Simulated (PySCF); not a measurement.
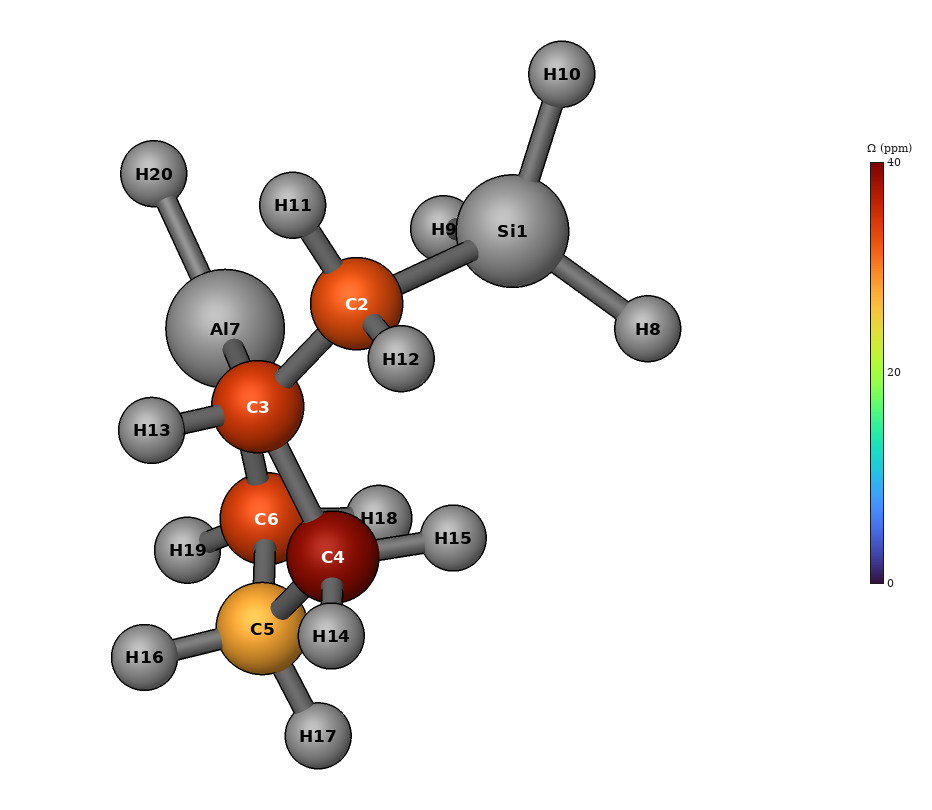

The C atoms are coloured by the span of their shielding tensor. The geometry was computed by an optimisation with PBE0-D3(BJ)/def2-SVP. No frequency run is at hand to confirm it as a minimum. Properties computed with GIAO PBE0/pcSseg-1 NMR shielding, non-relativistic, IEF-PCM acetonitrile (PySCF 2.14.0). Principal shieldings σ11 ≤ σ22 ≤ σ33, span Ω = σ33 − σ11, skew κ = 3(σiso − σ22)/Ω.

Question. Which C atom has the most anisotropic shielding?

Answer. C4, with a span of 38 ppm.

Give the shielding tensors of the C atoms.

```csv
atom,σ11,σ22,σ33,σiso,Ω,κ
C2,161.2,168.4,193.8,174.5,32.6,0.56
C3,142.8,157.7,176.7,159.1,34.0,0.12
C4,125.5,147.8,164.0,145.8,38.4,−0.16
C5,140.7,157.5,168.4,155.5,27.8,−0.21
C6,157.9,178.4,191.7,176.0,33.7,−0.21
```

Shieldings and span in ppm.

Cost: the PBE0/pcSseg-1 NMR shielding run behind this (20 atoms in its input) took 35 s of wall time on one thread of Intel Xeon Platinum 8488C, with a peak memory of 1.1 GiB. The host was shared, so the time is rough.
